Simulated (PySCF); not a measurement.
C2H4N2, SMILES `C=NC=N`.

Level of theory: HF/aug-cc-pVDZ (PySCF), at a geometry from GFN2-xTB. No frequency check shows the geometry to be a minimum.

Coordinates in Å:

```
C1      -1.6796    0.0558    0.0000
N2      -0.5323   -0.4586    0.0000
C3       0.5897    0.3715    0.0000
N4       1.7713   -0.0414    0.0000
H5      -1.8671    1.1363    0.0000
H6      -2.5408   -0.5967    0.0000
H7       0.4229    1.4539    0.0000
H8       1.8507   -1.0573    0.0000
```

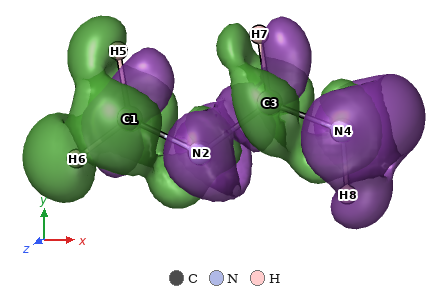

Change of the electron density in a uniform field of 0.10 V/Å, surfaces at ±0.001 e/Å³ (purple: gain, green: loss).

The field was applied in both directions; the picture shows the one opposite to the script's first.

### Along which Cartesian direction does the field point?

Along −x: electrons gather on the +x side, against the field.

### How large is the response?

The induced dipole is 0.33 D (along the field); α along this axis, from the fields in both directions, is 64 bohr³ (9.5 Å³).

Cost of the run: 2.8 s on 1 thread of Arm Neoverse V2 (shared host), peak memory 0.34 GiB.
